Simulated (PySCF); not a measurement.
# C5H2ClN3: a tour of settings, part 2 of 2

PySCF 2.14.0. Atoms count from 0. The steps go on from the part before.

### Step 4. Ultraviolet spectrum: mPW1PW91/def2-SVPD

What the job is given:

```
{"job": {"kind": "uv", "xc": "mPW1PW91", "basis": "def2-SVPD", "nstates": 6, "ntriplets": 0, "tda": true, "max_iter": 1, "scf": {"max_cycle": 69}}, "charge": 0, "multiplicity": 1}
N      3.109191     0.880404    -0.263210
C      2.026015     0.523385    -0.161922
C      0.697626     0.055927    -0.033156
C      0.433263    -1.300503     0.233883
N     -0.784021    -1.772544     0.360006
N     -1.813319    -0.990931     0.241008
C     -1.668449     0.291810    -0.007846
C     -0.412774     0.890102    -0.160492
Cl    -0.244950     2.567754    -0.487595
H      1.240720    -2.010161     0.345048
H     -2.577876     0.867427    -0.091688
```

Level: TDA mPW1PW91/def2-SVPD, vertical, gas phase, core orbitals frozen in the response.

The log of the run:

```text
final grid: 111512 points
cycle   1  E = -815.5912902539  dE =  1.785e+00  |g| = 5.148e-01  |ddm| = 8.274e+00
cycle   2  E = -815.3393386715  dE =  2.520e-01  |g| = 1.159e+00  |ddm| = 4.164e+00
cycle   3  E = -815.6583553988  dE = -3.190e-01  |g| = 8.859e-02  |ddm| = 2.654e+00
cycle   4  E = -815.6591878741  dE = -8.325e-04  |g| = 6.098e-02  |ddm| = 3.540e-01
cycle   5  E = -815.6600452468  dE = -8.574e-04  |g| = 1.459e-02  |ddm| = 1.635e-01
cycle   6  E = -815.6600858141  dE = -4.057e-05  |g| = 7.405e-03  |ddm| = 4.660e-02
cycle   7  E = -815.6601010990  dE = -1.528e-05  |g| = 1.007e-03  |ddm| = 2.237e-02
cycle   8  E = -815.6601012581  dE = -1.590e-07  |g| = 5.819e-04  |ddm| = 3.963e-03
cycle   9  E = -815.6601013381  dE = -8.007e-08  |g| = 1.436e-04  |ddm| = 1.168e-03
cycle  10  E = -815.6601013428  dE = -4.611e-09  |g| = 6.080e-05  |ddm| = 5.187e-04
cycle  11  E = -815.6601013436  dE = -8.281e-10  |g| = 1.951e-05  |ddm| = 1.599e-04
converged SCF energy = -815.6601013436

Static polarisability (au): isotropic 87.284, principal 49.800 99.235 112.817

Singlet excitations
state   eV       nm        f      main configurations
  1   3.1755    390.4   0.00479   H->L 0.99
  2   3.9279    315.7   0.00140   H->L+1 1.00
  3   5.3474    231.9   0.02962   H-1->L 0.37, H-1->L+1 0.27, H-2->L 0.24
  4   5.3990    229.6   0.00074   H-3->L 0.98
  5   6.0825    203.8   0.00231   H-4->L 0.89
  6   6.2622    198.0   0.00808   H-3->L+1 0.90
```

It took 24 s on 1 thread of Intel Xeon Platinum 8488C, shared host; peak memory 1 GiB.

Diagnosis: The SCF converged, but the response equations did not within 1 iteration. The remedy is to allow more iterations. Numbers from the part that failed are no properties of the molecule.

### Step 5. Nuclear shieldings: OLYP/pcSseg-1 in methanol

Settings changed since step 4:

```diff
@@ -1,2 +1,2 @@
-{"job": {"kind": "uv", "xc": "mPW1PW91", "basis": "def2-SVPD", "nstates": 6, "ntriplets": 0, "tda": true, "max_iter": 1, "scf": {"max_cycle": 69}}, "charge": 0, "multiplicity": 1}
+{"job": {"kind": "nmr", "xc": "OLYP", "basis": "pcSseg-1", "solvent": "methanol", "pop": true, "scf": {"guess": "vsap"}}, "charge": 0, "multiplicity": 1}
 N      3.109191     0.880404    -0.263210
```

Level: GIAO OLYP/pcSseg-1 NMR shielding, non-relativistic, IEF-PCM methanol.

The log of the run:

```text
final grid: 111512 points
cycle   1  E = -808.7806337602  dE =  5.431e+00  |g| = 4.912e+00  |ddm| = 2.858e+01
cycle   2  E = -770.3836418141  dE =  3.840e+01  |g| = 1.093e+01  |ddm| = 3.005e+01
cycle   3  E = -813.9850606139  dE = -4.360e+01  |g| = 2.625e+00  |ddm| = 1.010e+01
cycle   4  E = -814.8294409717  dE = -8.444e-01  |g| = 2.089e+00  |ddm| = 4.780e+00
cycle   5  E = -815.6879654905  dE = -8.585e-01  |g| = 1.073e+00  |ddm| = 2.707e+00
cycle   6  E = -815.9524952469  dE = -2.645e-01  |g| = 4.323e-01  |ddm| = 1.850e+00
cycle   7  E = -815.9865803667  dE = -3.409e-02  |g| = 1.995e-01  |ddm| = 4.653e-01
cycle   8  E = -815.9953442866  dE = -8.764e-03  |g| = 3.217e-02  |ddm| = 2.062e-01
cycle   9  E = -815.9954990025  dE = -1.547e-04  |g| = 1.676e-02  |ddm| = 4.833e-02
cycle  10  E = -815.9955590825  dE = -6.008e-05  |g| = 5.114e-03  |ddm| = 2.109e-02
cycle  11  E = -815.9955658324  dE = -6.750e-06  |g| = 1.265e-03  |ddm| = 7.152e-03
cycle  12  E = -815.9955660955  dE = -2.631e-07  |g| = 7.962e-04  |ddm| = 1.972e-03
cycle  13  E = -815.9955662324  dE = -1.369e-07  |g| = 1.509e-04  |ddm| = 7.744e-04
cycle  14  E = -815.9955662375  dE = -5.065e-09  |g| = 5.158e-05  |ddm| = 1.893e-04
cycle  15  E = -815.9955662374  dE =  1.357e-10  |g| = 5.849e-05  |ddm| = 8.439e-05
cycle  16  E = -815.9955662382  dE = -8.502e-10  |g| = 6.932e-06  |ddm| = 5.273e-05
converged SCF energy = -815.9955662382

GIAO shielding tensors (ppm)
atom      isotropic    diamagn.    paramagn.     s11        s22        s33       span
  0 N      -45.685     343.194    -388.879   -182.475   -178.530    223.951    406.426
  1 C       66.788     258.299    -191.510    -43.977    -37.059    281.401    325.378
  2 C       73.107     257.162    -184.055    -23.123     86.453    155.991    179.114
  3 C       34.713     243.544    -208.831    -71.740     38.574    137.305    209.044
  4 N     -144.516     322.663    -467.179   -517.196   -166.414    250.062    767.258
  5 N     -168.914     323.085    -491.999   -560.594   -171.721    225.573    786.168
  6 C       33.961     245.352    -211.391    -77.505     43.031    136.358    213.863
  7 C       34.646     253.111    -218.464    -52.074     25.396    130.617    182.692
  8 Cl     657.693    1147.308    -489.615    482.949    625.091    865.039    382.090
  9 H       22.275      28.630      -6.355     19.127     19.220     28.478      9.351
 10 H       21.995      28.163      -6.168     17.996     18.936     29.053     11.056
```

It took 26 s on 1 thread of Intel Xeon Platinum 8488C, shared host; peak memory 0.86 GiB.

Shifts follow as δ = σ(reference) − σ, with reference shieldings (ppm) from runs at the same level and on the same kind of geometry: 1H TMS 31.72, 13C TMS 184.2. The references are single molecules in the same continuum.

| atoms | environment | σ (ppm) | δ (ppm) |
| --- | --- | --- | --- |
| C6 | aromatic CH next to a ring nitrogen | 34.0 | 150.2 |
| C7 | aromatic carbon bearing chlorine | 34.6 | 149.5 |
| C3 | aromatic CH next to a ring nitrogen | 34.7 | 149.5 |
| C1 | nitrile carbon | 66.8 | 117.4 |
| C2 | substituted aromatic carbon | 73.1 | 111.1 |
| H10 | hydrogen on an aromatic CH next to a ring nitrogen | 21.99 | 9.73 |
| H9 | hydrogen on an aromatic CH next to a ring nitrogen | 22.27 | 9.45 |
| N5 | pyridine-type ring nitrogen | -168.9 | – |
| N4 | pyridine-type ring nitrogen | -144.5 | – |
| N0 | nitrile nitrogen | -45.7 | – |
| Cl8 | chlorine bonded to C | 658 | – |

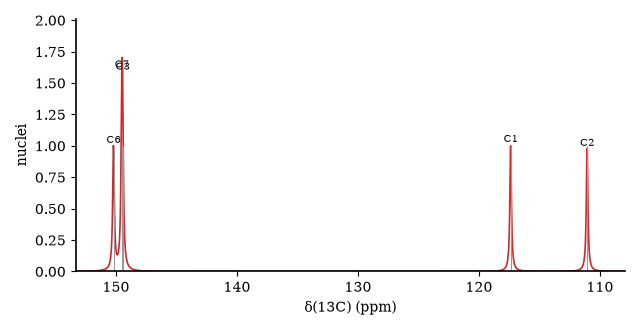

13C lines at the computed shifts, without couplings. Lines are broadened to a width of 0.16 ppm (Lorentzian).

The run also stored atomic charges by several schemes (e):

| atoms | Mulliken | IAO | Hirshfeld | ESP fit |
| --- | --- | --- | --- | --- |
| N0 | -0.28 | -0.25 | -0.22 | -0.43 |
| C1 | 0.21 | 0.17 | 0.09 | 0.26 |
| C2 | -0.12 | -0.05 | 0.02 | 0.21 |
| C3 | 0.32 | 0.01 | 0.05 | 0.32 |
| N4 | -0.25 | -0.16 | -0.12 | -0.34 |
| N5 | -0.24 | -0.15 | -0.10 | -0.41 |
| C6 | 0.33 | -0.02 | 0.03 | 0.64 |
| C7 | -0.12 | 0.01 | 0.05 | -0.34 |
| Cl8 | -0.03 | 0.05 | 0.04 | 0.06 |

IAO charges:

| atom | value (e) |
| --- | --- |
| N0 | -0.25 |
| C1 | 0.17 |
| C2 | -0.05 |
| C3 | 0.01 |
| N4 | -0.16 |
| N5 | -0.15 |
| C6 | -0.02 |
| C7 | 0.01 |
| Cl8 | 0.05 |
| H9 | 0.20 |
| H10 | 0.20 |

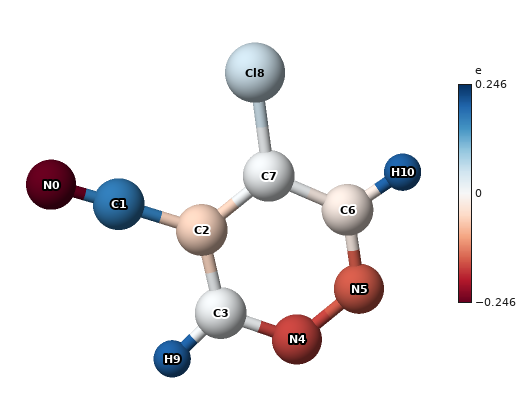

IAO charges, as colours on the atoms.

Mayer bond orders: N0–C1 2.99, C1–C2 1.05, C2–C3 1.28, C3–N4 1.52, N4–N5 1.27, N5–C6 1.52, C6–C7 1.26, C7–Cl8 1.15, C7–C2 1.27.

Ring of atoms C2, C3, N4, N5, C6, C7: NICS(0) -5.7, NICS(1) -10.1, NICS(1)zz -24.0 ppm (means of both faces).

### Step 6. Spin-spin couplings: OLYP/3-21G in acetone

Settings changed since step 5:

```diff
@@ -1,2 +1,2 @@
-{"job": {"kind": "nmr", "xc": "OLYP", "basis": "pcSseg-1", "solvent": "methanol", "pop": true, "scf": {"guess": "vsap"}}, "charge": 0, "multiplicity": 1}
+{"job": {"kind": "j", "xc": "OLYP", "basis": "3-21G", "solvent": "acetone", "scf": {"level_shift": 0.1}, "grid": 1}, "charge": 0, "multiplicity": 1}
 N      3.109191     0.880404    -0.263210
```

Method: OLYP/3-21G indirect spin-spin coupling, non-relativistic, IEF-PCM acetone.

The log of the run:

```text
final grid: 52520 points
cycle   1  E = -811.7466826018  dE =  1.260e+00  |g| = 5.138e-01  |ddm| = 4.601e+00
cycle   2  E = -811.5575238693  dE =  1.892e-01  |g| = 1.066e+00  |ddm| = 2.418e+00
cycle   3  E = -811.8087535973  dE = -2.512e-01  |g| = 2.107e-01  |ddm| = 1.124e+00
cycle   4  E = -811.8207451836  dE = -1.199e-02  |g| = 6.360e-02  |ddm| = 3.354e-01
cycle   5  E = -811.8216974098  dE = -9.522e-04  |g| = 1.324e-02  |ddm| = 7.151e-02
cycle   6  E = -811.8217145301  dE = -1.712e-05  |g| = 9.812e-03  |ddm| = 2.353e-02
cycle   7  E = -811.8217359896  dE = -2.146e-05  |g| = 2.855e-03  |ddm| = 1.139e-02
cycle   8  E = -811.8217379757  dE = -1.986e-06  |g| = 7.119e-04  |ddm| = 2.779e-03
cycle   9  E = -811.8217381012  dE = -1.255e-07  |g| = 1.897e-04  |ddm| = 7.448e-04
cycle  10  E = -811.8217381107  dE = -9.517e-09  |g| = 3.930e-05  |ddm| = 2.362e-04
cycle  11  E = -811.8217381111  dE = -4.184e-10  |g| = 1.947e-05  |ddm| = 7.260e-05
level shift removed, Fock matrix diagonalised once more
converged SCF energy = -811.8217381111

Indirect spin-spin couplings (Hz)
  i      j    bonds     total        FC       PSO       DSO        SD
  0 N    9 H    4      0.344     0.202     0.101     0.041         -
  1 C    9 H    3      2.722     2.547    -0.039     0.213         -
  1 C   10 H    4      1.169     1.342     0.120    -0.293         -
  2 C    9 H    2      1.878     2.626    -0.610    -0.138         -
  2 C   10 H    3      2.988     3.191     0.213    -0.416         -
  3 C    9 H    1    140.995   140.154    -0.265     1.106         -
  3 C   10 H    4     -2.042    -1.862     0.276    -0.456         -
  4 N    9 H    2     -7.647    -8.838     1.096     0.095         -
  4 N   10 H    3     -3.186    -3.690     0.267     0.237         -
  5 N    9 H    3     -2.739    -3.145     0.166     0.240         -
  5 N   10 H    2     -8.741   -10.076     1.249     0.087         -
  6 C    9 H    4     -1.859    -1.607     0.201    -0.453         -
  6 C   10 H    1    140.777   139.802    -0.183     1.158         -
  7 C    9 H    3      4.313     4.590     0.117    -0.393         -
  7 C   10 H    2     -0.473     0.142    -0.520    -0.094         -
  9 H   10 H    5     -0.456     0.804     0.694    -1.954         -
```

It took 4.2 s on 1 thread of Intel Xeon Platinum 8488C, shared host; peak memory 0.61 GiB.

This basis has no tight s functions, so the Fermi-contact terms are rough.

In short: J(C3,H9) 141.0 Hz, J(C6,H10) 140.8 Hz, J(N5,H10) -8.7 Hz.

### Step 7. Run by run: spin-spin couplings

Couplings (Hz), with basis size and wall time:

| run | C6–H10 | C3–H9 | N5–H10 | N4–H9 | C7–H9 | N4–H10 | C2–H10 | functions | time |
| --- | --- | --- | --- | --- | --- | --- | --- | --- | --- |
| revPBE/aug-pcSseg-1 | 190.5 | 189.1 | -9.6 | -8.5 | 5.4 | -3.7 | 3.9 | 259 | 86 s |
| OLYP/3-21G in acetone | 140.8 | 141.0 | -8.7 | -7.6 | 4.3 | -3.2 | 3.0 | 89 | 4.2 s |

### Step 8. Summary of results

The summary covers parts 1 to 2.

| quantity | value |
| --- | --- |
| largest coupling of the table (revPBE/aug-pcSseg-1) | 1J(C,H) C6–H10, 190.5 Hz |
| lowest singlet (KT2/Sadlej pVTZ) | 2.77 eV (447 nm), f = 0.001 |
| brightest single state of those computed | state 17, 6.26 eV, f = 0.228 |
| lowest triplet | 2.28 eV |
| potential on the surface of density 0.002 e/bohr³, 1st and 99th percentile | -1.26 V and 1.62 V |
| 13C shifts against TMS (OLYP/pcSseg-1, methanol) | 150.2, 149.5, 149.5, 117.4, 111.1 ppm |
| 1H shifts against TMS (OLYP/pcSseg-1, methanol) | 9.73, 9.45 ppm |
| shieldings of N, Cl (OLYP/pcSseg-1, methanol) | N5 -168.9, N4 -144.5, N0 -45.7, Cl8 657.7 ppm |
| range of J(C6,H10), mean over like pairs | 140.8 to 190.5 Hz |
| property runs in this session | 5, of which 1 failed and 0 gave unsound results |

In words: Single values in the summary come from the first sound run of each kind (revPBE/aug-pcSseg-1; KT2/Sadlej pVTZ; OLYP/pcSseg-1), which need not be the best level. In the run at revPBE/aug-pcSseg-1, the largest coupling of the table is C6–H10, 190.5 Hz, of which the Fermi-contact term gives 189.8 Hz. The lowest singlet, at 2.77 eV, is HOMO→LUMO 0.99 and is weak; of the 25 states computed, the strongest absorption comes from states 15 to 17 together at 6.26 eV. The lowest triplet lies 0.50 eV below the lowest singlet. At KT2/Sadlej pVTZ, counted by nearest atom on the grid, the HOMO lies on N4, N5 about 39 % each; C3, C6 about 7 % each, the LUMO on N5 22 %; C2, C7 about 17 % each. NICS(1)zz of -24 ppm above the planar ring from C2 marks a diatropic (aromatic) ring current. The coupling C6–H10, as a mean over pairs of its kind, runs from 140.8 Hz (OLYP/3-21G in acetone) to 190.5 Hz (revPBE/aug-pcSseg-1). Couplings from bases without tight functions are rough.
